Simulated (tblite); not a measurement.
**C$_{5}$HF$_{3}$N$_{2}$S: frequency calculation**

- system: C$_{5}$HF$_{3}$N$_{2}$S, SMILES C#Cc1nnc(C(F)(F)F)s1
- method: GFN2-xTB harmonic vibrations, gas phase (tblite 0.8.0)

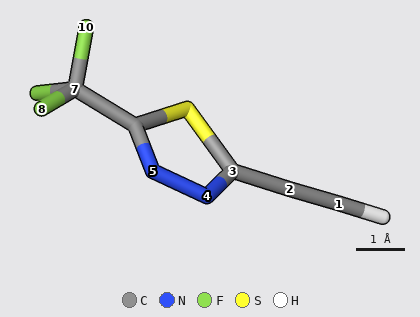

The structure as given in the input (stick view, seen at a tilt; atoms are numbered from 1 in the order of the input). Bond lengths as drawn: C–C 1.20 to 1.49 Å, C–F 1.33 to 1.34 Å, C–H 1.05 Å, C–N 1.29 Å, C–S 1.74 to 1.76 Å and N–N 1.31 Å.

**Results in brief**

```tsv
quantity	value
outcome	converged
total energy	−936.3846 eV
zero-point energy	33.9600 kcal/mol
hardware	1 CPU thread, shared host
wall time	0.73 s
peak memory	0.18 GiB
```

**Input**
```
{"job": {"kind": "ir", "xc": "GFN2-xTB", "basis": "xTB"}, "charge": 0, "multiplicity": 1}
C      3.708320    -0.164160     0.979614
C      2.532392    -0.253366     0.747791
C      1.167310    -0.312737     0.458796
N      0.384253    -1.304863     0.738904
N     -0.856413    -1.128877     0.369988
C     -1.071757     0.004228    -0.207436
C     -2.403775     0.442805    -0.720076
F     -3.353020    -0.465446    -0.518702
F     -2.368256     0.695085    -2.039537
F     -2.810683     1.580762    -0.132381
S      0.338299     1.016646    -0.352225
H      4.734529    -0.110763     1.193368
```

The first line tells a small driver script what to run in tblite; the rest is the geometry in Å.

Command:
```bash
OMP_NUM_THREADS=1 python <driver script> task.json out
```

**The program's output**
```
mode    cm-1     km/mol
  1      12.2      1.81
  2      68.4      0.19
  3      95.3      0.30
  4     159.3      3.09
  5     162.0      2.25
  6     294.1      6.77
  7     299.4      0.01
  8     347.8      1.25
  9     420.0      3.75
 10     421.3      4.85
 11     491.4      4.54
 12     493.3      5.65
 13     550.4      7.18
 14     582.4      1.47
 15     616.7     17.59
 16     636.2      0.93
 17     678.0     25.58
 18     680.1     26.83
 19     703.4      9.70
 20     768.1      4.58
 21     989.7    148.04
 22    1036.6    294.47
 23    1082.0    156.96
 24    1103.2    210.88
 25    1193.3    181.28
 26    1256.7     56.14
 27    1476.3     73.97
 28    1502.8     59.46
 29    2242.8     37.14
 30    3392.3     31.93
```

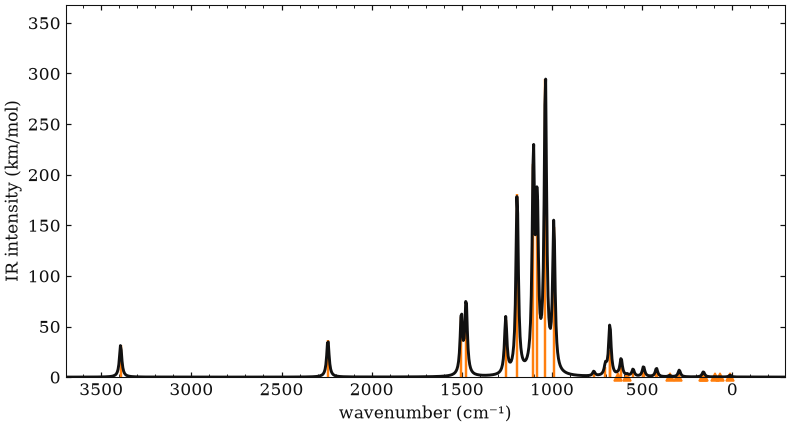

Harmonic infrared spectrum, unscaled: sticks (degenerate modes added up, dark ones marked on the axis) with a Lorentzian envelope of 16 cm⁻¹ full width, scaled to the tallest stick. 30 modes from 12 to 3392 cm⁻¹, none imaginary. The strongest line is at 1037 cm⁻¹ (294 km/mol).

Hardware used: one thread of Arm Neoverse N1. The machine was shared with other jobs.
